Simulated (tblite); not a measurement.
# C$_{2}$H$_{7}$BrOSi: property calculation

- system: C$_{2}$H$_{7}$BrOSi, SMILES CCO[SiH2]Br
- method: GFN2-xTB, R-SCC (tblite 0.8.0)

The geometry was optimised with GFN2-xTB.

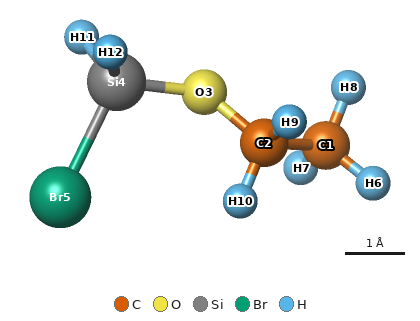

Figure 1. The input geometry (ball-and-stick view, seen at a tilt; atoms are numbered from 1 in the order of the input).

Summary:

```json
{"quantity": "outcome", "value": "converged"}
{"quantity": "total energy", "value": "−17.836610 hartree"}
{"quantity": "basis functions", "value": "37"}
{"quantity": "largest force", "value": "0.006 eV/Å"}
{"quantity": "HOMO", "value": "−11.45 eV"}
{"quantity": "LUMO", "value": "−5.32 eV"}
{"quantity": "dipole moment", "value": "5.42 D"}
{"quantity": "hardware", "value": "1 thread of Arm Neoverse V1, 24 GiB of memory available, shared host"}
{"quantity": "peak memory", "value": "0.068 GiB"}
```

The input (xtb_job.py):
```python
import json
import numpy as np
from tblite.interface import Calculator
from tblite.interface import symbols_to_numbers

symbols = list(map(str, np.loadtxt("geom.xyz", skiprows=2, usecols=0, dtype=str, ndmin=1)))
numbers = np.array(symbols_to_numbers(symbols))
positions = np.loadtxt("geom.xyz", skiprows=2, usecols=(1, 2, 3), ndmin=2) / 0.5291772

calculator = Calculator("GFN2-xTB", numbers, positions, charge=0, uhf=0)
calculator.add("bond-orders")
calculator.add("molecular-multipoles")
sp = calculator.singlepoint()

thr = 0.3
print(f"total energy: {sp.get('energy') * 627.5095:.8f} kcal/mol")
eps = np.atleast_2d(sp.get("orbital-energies")) * 27.211386
occ = np.atleast_2d(sp.get("orbital-occupations"))
filled = occ.sum(axis=0) if eps.shape[0] == 1 else occ[0]
homo = np.nonzero(filled > 0.5)[0].max()
print(f"HOMO {eps[0, homo]:.4f} eV")
if homo + 1 < eps.shape[1]:
    print(f"LUMO {eps[0, homo + 1]:.4f} eV, gap {eps[0, homo + 1] - eps[0, homo]:.4f} eV")
mu = sp.get("dipole") * 2.541746
print(f"Dipole moment: {np.linalg.norm(mu):.4f} D, components " + " ".join(f"{c:.4f}" for c in mu))
q = sp.get("charges")
print("atom     charge    atomic energy/Eh")
for i, (s, e) in enumerate(zip(symbols, sp.get("energies"))):
    print(f"{s:<2}{i + 1:<3} {q[i]:9.4f} {e:14.6f}")
bo = sp.get("bond-orders")
bo = bo[..., 0] if bo.ndim == 3 else bo
print("Bond orders above {}:".format(thr))
for i in range(len(symbols)):
    for k in range(i):
        if bo[i, k] > thr:
            print(f"  {symbols[k]}{k + 1}-{symbols[i]}{i + 1}  {bo[i, k]:.3f}")
print("traceless quadrupole (xx xy yy xz yz zz, e bohr^2):", np.round(sp.get("quadrupole"), 4))
out = {k: np.asarray(sp.get(k)).tolist() for k in ("energy", "gradient", "charges", "dipole", "orbital-energies", "orbital-occupations", "bond-orders", "energies", "quadrupole")}
out.update(symbols=symbols, positions=(positions * 0.529177210903).tolist())
json.dump(out, open("results.json", "w"))
```

File geom.xyz:
```
12
start geometry
C     -0.538872     0.979293     1.554840
C      0.388024     0.493848     0.453620
O     -0.134045    -0.677159    -0.115860
Si     0.161594    -1.427893    -1.500839
Br     0.102824     0.055846    -3.143979
H     -0.121857     1.868618     2.018333
H     -1.515722     1.217725     1.141822
H     -0.659342     0.205893     2.309388
H      1.383650     0.276203     0.858392
H      0.491739     1.263372    -0.321367
H     -0.975835    -2.308360    -1.623807
H      1.494943    -2.002485    -1.596243
```

Launch command:
```bash
python xtb_job.py
```

Output:
```
------------------------------------------------------------
  cycle        total energy    energy error   density error
------------------------------------------------------------
      1     -17.56702459834  -1.7717820E+01   3.2019126E-01
      2     -17.81096063735  -2.4393604E-01   1.3467210E-01
      3     -17.82612924125  -1.5168604E-02   8.6399233E-02
      4     -17.82875673536  -2.6274941E-03   4.5667304E-02
      5     -17.83490058438  -6.1438490E-03   2.3703689E-02
      6     -17.83513039150  -2.2980712E-04   2.6023844E-02
      7     -17.83631403222  -1.1836407E-03   1.2561158E-02
      8     -17.83648048806  -1.6645584E-04   5.0461468E-03
      9     -17.83648257729  -2.0892292E-06   5.0040788E-03
     10     -17.83660769030  -1.2511301E-04   9.9512805E-04
     11     -17.83660513445   2.5558513E-06   8.8925723E-04
     12     -17.83661010990  -4.9754519E-06   1.2866930E-04
     13     -17.83661013692  -2.7025102E-08   6.8349391E-05
     14     -17.83661014958  -1.2658720E-08   1.9792674E-05
------------------------------------------------------------

 total:                                   0.006 sec
total energy: -11192.64231666 kcal/mol
HOMO -11.4453 eV
LUMO -5.3228 eV, gap 6.1225 eV
Dipole moment: 5.4213 D, components 0.7026 -2.6617 4.6703
atom     charge    atomic energy/Eh
C 1     -0.1127      -2.187421
C 2      0.0992      -2.176992
O 3     -0.3704      -4.100402
Si4      0.5495      -1.749640
Br5     -0.2173      -4.177195
H 6      0.0487      -0.488758
H 7      0.0565      -0.485675
H 8      0.0535      -0.486679
H 9      0.0237      -0.490937
H 10     0.0319      -0.488475
H 11    -0.0804      -0.502225
H 12    -0.0823      -0.502211
Bond orders above 0.3:
  C1-C2  1.016
  C2-O3  0.966
  O3-Si4  1.198
  Si4-Br5  1.077
  C1-H6  0.983
  C1-H7  0.986
  C1-H8  0.986
  C2-H9  0.974
  C2-H10  0.974
  Si4-H11  0.876
  Si4-H12  0.878
traceless quadrupole (xx xy yy xz yz zz, e bohr^2): [  7.4616  -2.0589  10.1248   0.9654  22.3489 -17.5863]
```

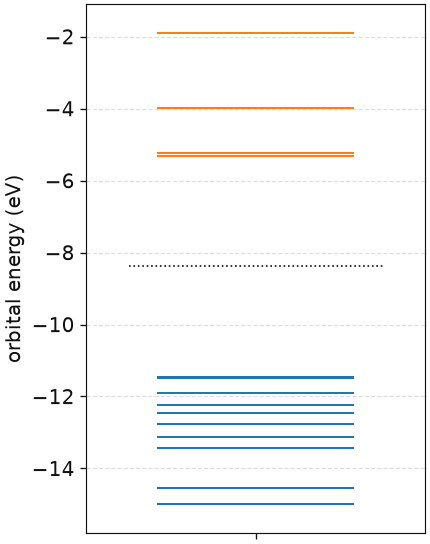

Figure 2. Orbital energies near the frontier; the dotted line parts filled from empty levels, and levels within 0.02 eV of each other stand side by side. Highest filled −11.45 eV, lowest empty −5.32 eV, 6.13 eV apart.

Time and hardware: the tblite run behind this (12 atoms in its input) took 0.16 s on one thread of Arm Neoverse V1. The machine was shared, so the time is rough.
